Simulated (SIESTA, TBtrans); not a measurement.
# Green-function transport: 1,3-propanedithiolate between adatoms on two Ag(111) faces, 3 x 3 cell, part 2 of 3

Which level of theory is enough for the transmission of 1,3-propanedithiolate between adatoms on two Ag(111) faces, 3 x 3 cell? The current runs along the third cell vector; the first and last atoms are layers of the leads.

SIESTA 5.4.2 and TBtrans 5.4.2; PBE, numerical atomic orbitals (DZP), PseudoDojo norm-conserving files converted to PSML; other levels are named step by step (the session's first sound run).

So far. Step 2 (The electrode): SIESTA lists orbital radii in bohr. The longest on the lead's atoms, 6.90 bohr, is 3.65 Å, so two such orbitals overlap up to 7.30 Å; the nearest atoms of layers two apart are 9.73 Å apart. The projectors of the pseudopotentials let the Hamiltonian reach a little farther than the overlap.

### 3. Self-consistent junction, 0 V, case PBE, DZP

This step: PBE, numerical atomic orbitals (DZP), PseudoDojo norm-conserving files converted to PSML; periodic run of the junction (SIESTA 5.4.2).

The junction runs as a periodic cell, and its Hamiltonian is saved for the transmission.

File DEV.fdf:

```
SystemLabel DEV
NumberOfAtoms 85
NumberOfSpecies 4
%block ChemicalSpeciesLabel
  1 47 Ag
  2 16 S
  3 1 H
  4 6 C
%endblock ChemicalSpeciesLabel
LatticeConstant 1.0 Ang
%block LatticeVectors
  8.803479 0.000000 0.000000
  4.401740 7.624037 0.000000
  0.000000 0.000000 28.817271
%endblock LatticeVectors
AtomicCoordinatesFormat Ang
%block AtomicCoordinatesAndAtomicSpecies
  0.000000 0.000000 1.198002 1
  1.467247 2.541346 1.198002 1
  2.934493 5.082691 1.198002 1
  2.934493 0.000000 1.198002 1
  4.401740 2.541346 1.198002 1
  5.868986 5.082691 1.198002 1
  5.868986 0.000000 1.198002 1
  7.336233 2.541346 1.198002 1
  8.803479 5.082691 1.198002 1
  1.467247 0.847115 3.594005 1
  2.934493 3.388461 3.594005 1
  4.401740 5.929806 3.594005 1
  4.401740 0.847115 3.594005 1
  5.868986 3.388461 3.594005 1
  7.336233 5.929806 3.594005 1
  7.336233 0.847115 3.594005 1
  8.803479 3.388461 3.594005 1
  10.270726 5.929806 3.594005 1
  2.934493 1.694230 5.990009 1
  4.401740 4.235576 5.990009 1
  5.868986 6.776922 5.990009 1
  5.868986 1.694230 5.990009 1
  7.336233 4.235576 5.990009 1
  8.803479 6.776922 5.990009 1
  8.803479 1.694230 5.990009 1
  10.270726 4.235576 5.990009 1
  11.737973 6.776922 5.990009 1
  4.401740 2.541346 8.146412 1
  6.224084 1.361612 9.260272 2
  7.223908 2.965816 10.735608 3
  8.107869 1.430474 10.739378 3
  7.108767 1.877422 10.759570 4
  5.348958 1.889107 12.012622 3
  6.352147 1.443295 12.012627 4
  6.231212 0.352153 12.012634 3
  7.108759 1.877441 13.265683 4
  8.107869 1.430513 13.285877 3
  7.223880 2.965837 13.289640 3
  6.224086 1.361623 14.764983 2
  4.401740 2.541346 15.878851 1
  1.467247 0.847115 18.035255 1
  2.934493 3.388461 18.035255 1
  4.401740 5.929806 18.035255 1
  4.401740 0.847115 18.035255 1
  5.868986 3.388461 18.035255 1
  7.336233 5.929806 18.035255 1
  7.336233 0.847115 18.035255 1
  8.803479 3.388461 18.035255 1
  10.270726 5.929806 18.035255 1
  2.934493 1.694230 20.431258 1
  4.401740 4.235576 20.431258 1
  5.868986 6.776922 20.431258 1
  5.868986 1.694230 20.431258 1
  7.336233 4.235576 20.431258 1
  8.803479 6.776922 20.431258 1
  8.803479 1.694230 20.431258 1
  10.270726 4.235576 20.431258 1
  11.737973 6.776922 20.431258 1
  0.000000 0.000000 22.827262 1
  1.467247 2.541346 22.827262 1
  2.934493 5.082691 22.827262 1
  2.934493 0.000000 22.827262 1
  4.401740 2.541346 22.827262 1
  5.868986 5.082691 22.827262 1
  5.868986 0.000000 22.827262 1
  7.336233 2.541346 22.827262 1
  8.803479 5.082691 22.827262 1
  1.467247 0.847115 25.223266 1
  2.934493 3.388461 25.223266 1
  4.401740 5.929806 25.223266 1
  4.401740 0.847115 25.223266 1
  5.868986 3.388461 25.223266 1
  7.336233 5.929806 25.223266 1
  7.336233 0.847115 25.223266 1
  8.803479 3.388461 25.223266 1
  10.270726 5.929806 25.223266 1
  2.934493 1.694230 27.619269 1
  4.401740 4.235576 27.619269 1
  5.868986 6.776922 27.619269 1
  5.868986 1.694230 27.619269 1
  7.336233 4.235576 27.619269 1
  8.803479 6.776922 27.619269 1
  8.803479 1.694230 27.619269 1
  10.270726 4.235576 27.619269 1
  11.737973 6.776922 27.619269 1
%endblock AtomicCoordinatesAndAtomicSpecies
XC.Functional GGA
XC.Authors PBE
PAO.BasisSize DZP
PAO.EnergyShift 0.01 Ry
PAO.SplitNorm 0.15
Mesh.Cutoff 300 Ry
ElectronicTemperature 300 K
Spin non-polarized
MaxSCFIterations 200
SCF.MustConverge true
SCF.DM.Tolerance 0.0001
SCF.H.Tolerance 0.001 eV
SCF.Mixer.Method Pulay
SCF.Mixer.Weight 0.05
SCF.Mixer.History 10
WriteMullikenPop 1
%block kgrid.MonkhorstPack
  4 0 0 0.0
  0 4 0 0.0
  0 0 2 0.0
%endblock kgrid.MonkhorstPack
%block TS.Elecs
  Left
  Right
%endblock TS.Elecs
%block TS.Elec.Left
  HS ELEC.TSHS
  chemical-potential Left
  semi-inf-direction -A3
  electrode-position 1
  bulk false
  Eta 0.0001 eV
  Out-of-core true
  tbt.Out-of-core false
%endblock TS.Elec.Left
%block TS.Elec.Right
  HS ELEC.TSHS
  chemical-potential Right
  semi-inf-direction +A3
  electrode-position end -1
  bulk false
  Eta 0.0001 eV
  Out-of-core true
  tbt.Out-of-core false
%endblock TS.Elec.Right
%block TS.ChemPots
  Left
  Right
%endblock TS.ChemPots
%block TS.ChemPot.Left
  mu V/2
  contour.eq
    begin
      C-Left
      T-Left
    end
%endblock TS.ChemPot.Left
%block TS.Contour.C-Left
  part circle
  from -110.0 eV + V/2 to -10 kT + V/2
  points 40
  method g-legendre
%endblock TS.Contour.C-Left
%block TS.Contour.T-Left
  part tail
  from prev to inf
  points 10
  method g-fermi
%endblock TS.Contour.T-Left
%block TS.ChemPot.Right
  mu -V/2
  contour.eq
    begin
      C-Right
      T-Right
    end
%endblock TS.ChemPot.Right
%block TS.Contour.C-Right
  part circle
  from -110.0 eV - V/2 to -10 kT - V/2
  points 40
  method g-legendre
%endblock TS.Contour.C-Right
%block TS.Contour.T-Right
  part tail
  from prev to inf
  points 10
  method g-fermi
%endblock TS.Contour.T-Right
TS.Elecs.Neglect.Principal true
TS.Contours.Eq.Pole 2.5 eV
%block TS.Contours.nEq
  neq
%endblock TS.Contours.nEq
%block TS.Contour.nEq.neq
  part line
  from -|V|/2 - 5 kT to |V|/2 + 5 kT
  delta 0.02 eV
  method mid-rule
%endblock TS.Contour.nEq.neq
SaveElectrostaticPotential true
DM.UseSaveDM true
SolutionMethod diagon
TS.HS.Save true
```

Launch:

```sh
> OMP_NUM_THREADS=1 mpirun -n 8 siesta DEV.fdf > dzp.scf0.out
```

The log of the run:

```text
[set-up: chosen lines alone; mixer, timer, moment and ruler lines and repeats of a warning are left out throughout]
                           *  WELCOME TO SIESTA  *
reinit: Reading from file DEV.fdf
reinit: System Label: DEV
Semicore shell(s) with  8 electrons included in the valence for Ag
# WARNING: This information might be incomplete!
siesta: System type = bulk
initatomlists: Number of atoms, orbitals, and projectors:     85  1501  1422
redata: Spin configuration                          = none
redata: Mesh Cutoff                                 =   300.0000 Ry
redata: Max. number of SCF Iter                     =      200
Total number of electrons:  1436.000000
siesta: k-grid: Number of k-points = 23
Attempting to read DM from file... Failed...
InitMesh: MESH = 80 x 80 x 320 = 2048000
InitMesh: Mesh cutoff (required, used) =   300.000   304.307 Ry
[...]
iscf     Eharris(eV)        E_KS(eV)     FreeEng(eV)     dDmax    Ef(eV) dHmax(eV)
   scf:    1  -311668.195817  -312735.004556  -312735.081817  1.858033 -0.537837 43.693627
   scf:    2  -312420.966589  -312831.311231  -312831.387190  0.634160 -1.300030 40.415699
   scf:    3  -313016.413444  -313025.363440  -313025.481493  0.149999 -1.352972 18.129022
   scf:    4  -313276.380055  -313166.576500  -313166.637994  0.397101 -2.134485 14.170666
   scf:    5  -313221.213706  -313197.435561  -313197.504462  0.122770 -2.322326  8.431126
   scf:    6  -313042.497336  -313170.294792  -313170.357010  0.805870 -2.822567 32.271152
   scf:    7  -313010.875986  -313096.947812  -313097.009849  0.289536 -2.831653 45.337116
   scf:    8  -313212.283571  -313158.823038  -313158.880008  0.216945 -2.832818 34.592194
   scf:    9  -313261.279247  -313219.011294  -313219.094370  0.391023 -2.861811 19.333175
   scf:   10  -313249.085977  -313242.766492  -313242.847094  0.400995 -2.844527  2.517907
   scf:   11  -313243.200374  -313243.003338  -313243.084861  0.015171 -2.831381  1.899579
   scf:   12  -313242.833616  -313243.192779  -313243.272709  0.036046 -2.806748  1.165162
   scf:   13  -313243.292054  -313243.320216  -313243.402233  0.016797 -2.792932  0.866592
   scf:   14  -313243.358148  -313243.344277  -313243.424706  0.005252 -2.795332  0.701071
   scf:   15  -313243.390519  -313243.373544  -313243.455670  0.008495 -2.795426  0.372784
   scf:   16  -313243.386508  -313243.381163  -313243.463078  0.003859 -2.798946  0.228974
   scf:   17  -313243.372122  -313243.382868  -313243.464689  0.011687 -2.805766  0.309807
   scf:   18  -313243.386246  -313243.384607  -313243.466288  0.001009 -2.805994  0.262661
   scf:   19  -313243.367703  -313243.384319  -313243.465602  0.009578 -2.804043  0.284308
   scf:   20  -313243.391000  -313243.388197  -313243.469453  0.003295 -2.806939  0.151721
   scf:   21  -313243.389578  -313243.389664  -313243.471095  0.003876 -2.809021  0.013325
   scf:   22  -313243.389750  -313243.389713  -313243.471135  0.000753 -2.809779  0.008752
   scf:   23  -313243.389757  -313243.389742  -313243.471159  0.000600 -2.810449  0.010552
   scf:   24  -313243.389797  -313243.389771  -313243.471171  0.000349 -2.810678  0.004576
   scf:   25  -313243.389830  -313243.389802  -313243.471185  0.000473 -2.811168  0.003166
   scf:   26  -313243.389827  -313243.389815  -313243.471189  0.000224 -2.811427  0.002371
   scf:   27  -313243.389851  -313243.389833  -313243.471192  0.000390 -2.811986  0.001047
   scf:   28  -313243.389835  -313243.389834  -313243.471192  0.000019 -2.812005  0.000983
SCF Convergence by DM+H criterion
max |DM_out - DM_in|         :     0.0000189735
max |H_out - H_in|      (eV) :     0.0009829417
SCF cycle converged after 28 iterations
[...]
siesta: E_KS(eV) =          -313243.3898
[...]
Max    1.121537    constrained
[...]
[... cut ...]
[...]
siesta: Final energy (eV):
siesta:  Band Struct. =  -45747.864154
siesta:       Kinetic =  107320.914646
siesta:       Hartree =  649853.139664
siesta:         Edftu =       0.000000
siesta:       Eso     =       0.000000
siesta:    Ext. field =       0.000000
siesta:         Exch. =  -44435.559680
siesta:         Corr. =   -2579.079789
siesta:     Bulk bias =       0.000000
siesta:   Exch.-corr. =  -47014.639469
siesta:  Ion-electron =-1413338.715372
siesta:       Ion-ion =  389935.910696
siesta:       Ekinion =       0.000000
siesta: D3 dispersion =       0.000000
siesta:         Total = -313243.389834
siesta:         Fermi =      -2.812005
[...]
WARNING: BASIS_ENTHALPY and BASIS_HARRIS_ENTHALPY files are deprecated. They will be removed in future releases.
[...]
dhscf: Vacuum level (max, mean) =    1.709902    1.320358 eV
[...]
Job completed
Job completed
```

Wall time 19 min (8 MPI ranks of Arm Neoverse V2, shared host); peak memory 2.6 GiB.

Numbers from this step:

```
free energy  : -313243.4712 eV
Fermi energy : -2.812 eV
orbitals     : 1501
```

This run is periodic; the leads' self-energies come in only at the next step. The largest force on an atom between the electrode layers is 1.3 eV/Å, so this geometry lies well off its minimum at this level.

### 4. T(E) at 0 V, case PBE, DZP

This step: PBE, numerical atomic orbitals (DZP), PseudoDojo norm-conserving files converted to PSML; Hamiltonian of the periodic cell between leads' self-energies (TBtrans 5.4.2).

With the Hamiltonian fixed, the transmission follows on an energy grid along the real axis; no further self-consistency is needed.

File TBT.fdf:

```
TS.Voltage 0 eV
TBT.HS DEV.TSHS
%block TBT.k
  4 0 0 0.0
  0 4 0 0.0
  0 0 1 0.0
%endblock TBT.k
%block TBT.Contour.line
  from -1.02 eV to 1.02 eV
  delta 0.04 eV
  method mid-rule
%endblock TBT.Contour.line
TBT.T.Bulk true
TBT.DOS.Gf true
TBT.T.Eig 3
TBT.Elecs.Eta 0.0001 eV
%include DEV.fdf
```

Launch:

```sh
> OMP_NUM_THREADS=1 mpirun -n 8 tbtrans TBT.fdf > dzp.tbt0.out
```

The log of the run:

```text
[set-up: chosen lines alone; mixer, timer, moment and ruler lines and repeats of a warning are left out throughout]
                           *  WELCOME TO TBtrans  *
reinit: Reading from file TBT.fdf
reinit: System Label: DEV
tbt: Number of transport k-points = 10
tbt: Electronic temperature (reference)             =  300.0000 K
tbt: No applied bias
tbt:           >> Electrodes <<
tbt: >> Left
tbt:   Chemical shift                               =    0.000000 eV
tbt:   Electronic temperature                       =  300.000000 K
tbt:   Electrode self-energy imaginary Eta          =  0.1000E-03 eV
tbt: >> Right
tbt:   Chemical shift                               =    0.000000 eV
tbt:   Electronic temperature                       =  300.000000 K
tbt:   Electrode self-energy imaginary Eta          =  0.1000E-03 eV
ts:              >> TBtrans contour <<
 Left principal cell is perfect!
 Right principal cell is perfect!
Region (31): [A]-device
  [ 28 -- 58 ]
  [ 1 -- 27 ]
  [ 28 -- 35 ]
  [ 59 -- 85 ]
  [ 40 -- 58 ]
Region (2): [TRI] device region
tbt: [memory] sum of electrode and sparse: 59.482 MB
tbt: Estimated file size of DEV.TBT.nc: 2.946 MB
[...]
Currents (ensure entire Fermi function window):
Left -> Right, V [V] / I [A]:  0.00000     V /  0.00000     A
Left -> Right, V [V] / P [W]:  0.00000     V /  0.00000     W
```

It took 14 min on 8 MPI ranks; peak memory 1.4 GiB.

This step gave:

| Quantity | Value |
| --- | --- |
| transmission at the Fermi level | 0.09724 |
| open channels of the lead | 7.685 |
| conductance | 0.09644 G₀ |
| thermopower | 25.62 μV/K |

One spin. Table of transmission by energy, zero at the Fermi level:

```csv
energy (eV),transmission
-1.000,0.697
-0.920,0.779
-0.800,1.02
-0.720,0.969
-0.600,0.938
-0.520,0.998
-0.400,0.707
-0.320,0.414
-0.200,0.185
-0.120,0.132
0.000,0.0972
0.120,0.0579
0.200,0.0434
0.320,0.0641
0.400,0.0627
0.480,0.0377
0.600,0.0228
0.720,0.0171
0.800,0.0151
0.880,0.0138
1.000,0.0128
```

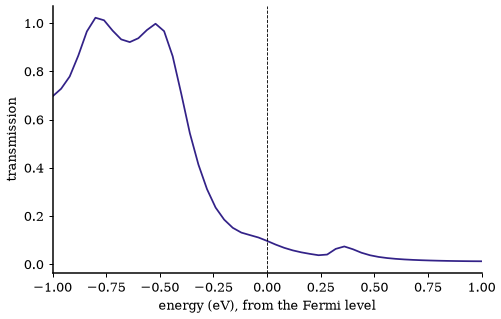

Transmission, plotted against energy.

At the mean Fermi level; k in fractions of b1, b2. Transmission by k:

```
   k1         k2  weight        t
-0.25   1.00e-17   0.125  0.07854
    0          0  0.0625   0.4612
  0.5  -2.00e-17  0.0625   0.0629
-0.25       0.25   0.125   0.0712
    0       0.25   0.125   0.0825
 0.25       0.25   0.125  0.07937
  0.5       0.25   0.125  0.06655
-0.25        0.5   0.125  0.07189
    0        0.5  0.0625  0.06732
  0.5        0.5  0.0625  0.06423
```

One spin. Open channels of the lead against energy, zero at the Fermi level:

| energy (eV) | open channels of the lead |
| --- | --- |
| -1.000 | 5.69 |
| -0.800 | 5.69 |
| -0.600 | 5.69 |
| -0.400 | 6.81 |
| -0.200 | 7.68 |
| 0.000 | 7.69 |
| 0.200 | 7.69 |
| 0.400 | 7.31 |
| 0.600 | 7.31 |
| 0.800 | 7.31 |
| 1.000 | 7.31 |

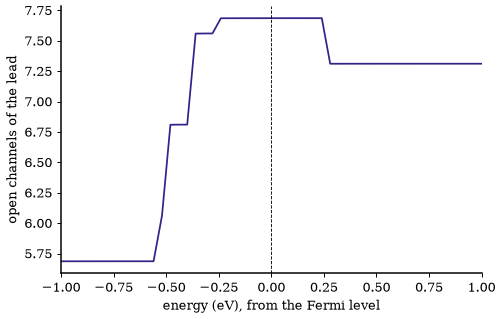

Open channels of the lead against energy.

Eigenchannel transmission against energy, zero at the Fermi level:

```csv
energy (eV),channel 1,channel 2,channel 3
-1.000,0.667,0.0291,2.8e-4
-0.800,0.985,0.0374,2.6e-4
-0.600,0.926,0.0118,2.2e-4
-0.400,0.702,0.00488,2.0e-4
-0.200,0.183,0.00252,1.8e-4
0.000,0.0957,0.00142,1.5e-4
0.200,0.0423,9.4e-4,1.3e-4
0.400,0.0621,4.9e-4,8.9e-5
0.600,0.0223,4.0e-4,8.9e-5
0.800,0.0147,3.4e-4,9.0e-5
1.000,0.0124,3.0e-4,8.6e-5
```

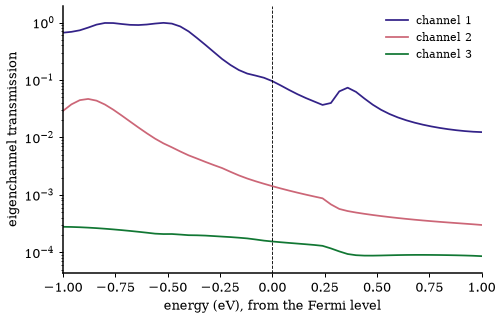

Eigenchannel transmission against energy.

The conductance is 0.0964 G0. The largest eigenchannels at the Fermi level pass 0.096 and 0.0014 (means over the transverse mesh). The thermopower is positive, since T(E) falls through the Fermi level. By hand: With G0 = 2e²/h = 77.48 µS, G = 0.0964 × 77.48 µS = 7.47 µS, a resistance of 134 kΩ a cell. Mott's formula S = −(π²k²T/3e) d ln T/dE has the factor 7.33 µV/K × eV at 300 K; T(−0.05 eV) = 0.1138 and T(+0.05 eV) = 0.07861 give a slope of -3.70 per eV and S ≈ 27.1 µV/K, against 25.6 from the full integral.

[end of part 2 of 3]

[Logs are printed without paths, hosts, clocks, repeated set-up lines and the standing remarks that a program may print on its own settings, such as how far it seeks lower states.]

[Hosts, paths, dates, database ids (printed as entryN), source tags and the programs' standing remarks are cut or masked in the printed files.]

[The hand estimate by Mott's formula is printed only where it lies within 25 % of the full integral.]
